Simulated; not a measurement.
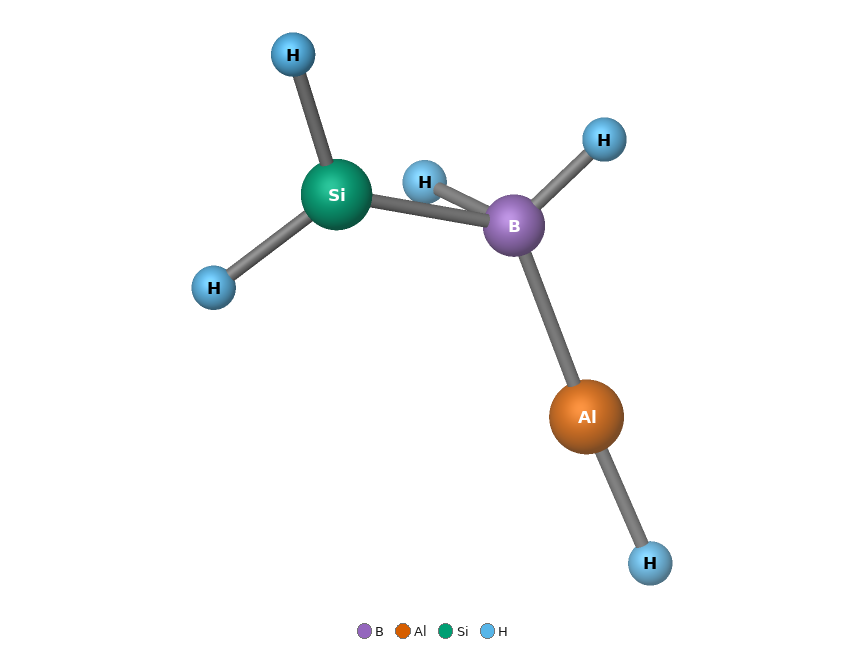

Rendered structure (ball-and-stick style).

Charge +1, singlet. Computed geometry: PBE0-D4/def2-TZVP optimisation. No frequency run is at hand to confirm it as a minimum.

**Give the formula.**

AlBH₅Si⁺, 8 atoms: 1 aluminium, 1 boron, 5 hydrogen and 1 silicon.

**Count the bonded pairs by element.**

2 B–H, 2 Si–H, 1 Al–B, 1 Al–H, 1 B–Si. Sticks follow a distance rule.

**Which point group does it belong to?**

C1.

**How many atoms are distinct by symmetry?**

8: 1 B, 1 Al, 1 Si, 1 H, 1 H, 1 H, 1 H, 1 H.

Run time: the PBE0-D4/def2-TZVP run behind this (8 atoms in its input) took 24 s on 2 threads of Arm Neoverse V1. The host was shared, and the program was a development build.
